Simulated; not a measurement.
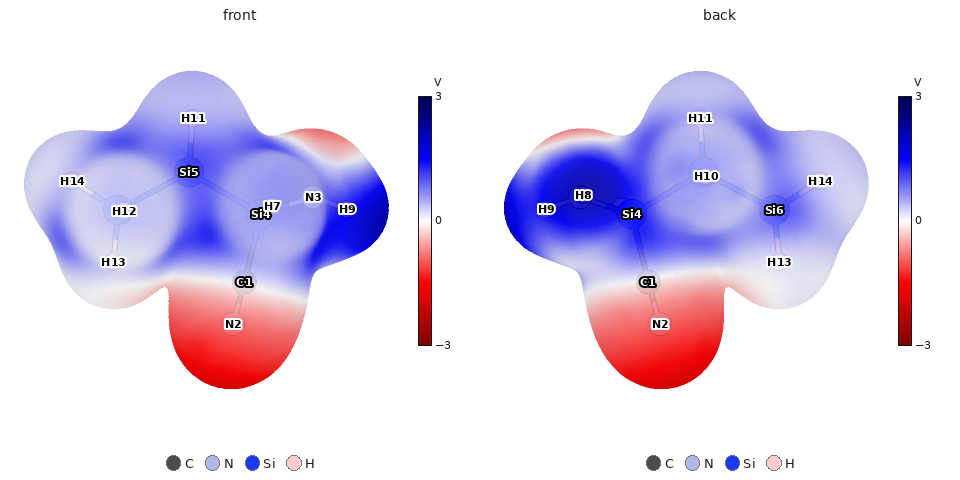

Figure 1: CH8N2Si3. The electrostatic potential painted on the density surface at 0.002 e/bohr³, seen from the front and from behind; the colour scale runs from red (negative) to blue (positive).

Geometry: r2SCAN-D4/def2-SVP.

All numbers below come from an electronic-structure code, isolated molecule in a Gaussian basis; Kohn-Sham density functional theory, functional PBE0.

```xyz
14

C     0.8876    0.2209   -2.4718
N     1.2683   -0.3867   -3.3922
N    -1.3961    1.6632   -1.1135
Si    0.2302    1.1178   -0.9549
Si    0.4456   -0.4438    0.7806
Si    2.5406   -1.4926    0.6286
H     1.1252    2.2984   -0.8039
H    -2.1560    0.9902   -1.0795
H    -1.6173    2.4231   -1.7516
H    -0.6525   -1.4527    0.6325
H     0.2763    0.2523    2.0948
H     3.6134   -0.4521    0.6195
H     2.6088   -2.2846   -0.6340
H     2.7529   -2.3972    1.7990
```

**Describe the electrostatic potential map.**

The most negative region (about −1.8 V) lies over N2, the most positive (about +2.1 V) over H8 and H9. N2 is a likely acceptor of a hydrogen bond.

The run behind this (14 atoms in its input) needed 8.1 s on 2 threads of Intel Xeon Platinum 8375C (Ice Lake). Launch command: `dft run input.yaml --threads 2 --pin off --max-ram 5220MiB --events-out events.jsonl --progress --plain --runs-dir runs`. The host was shared, so the time is rough. The program was a development build.
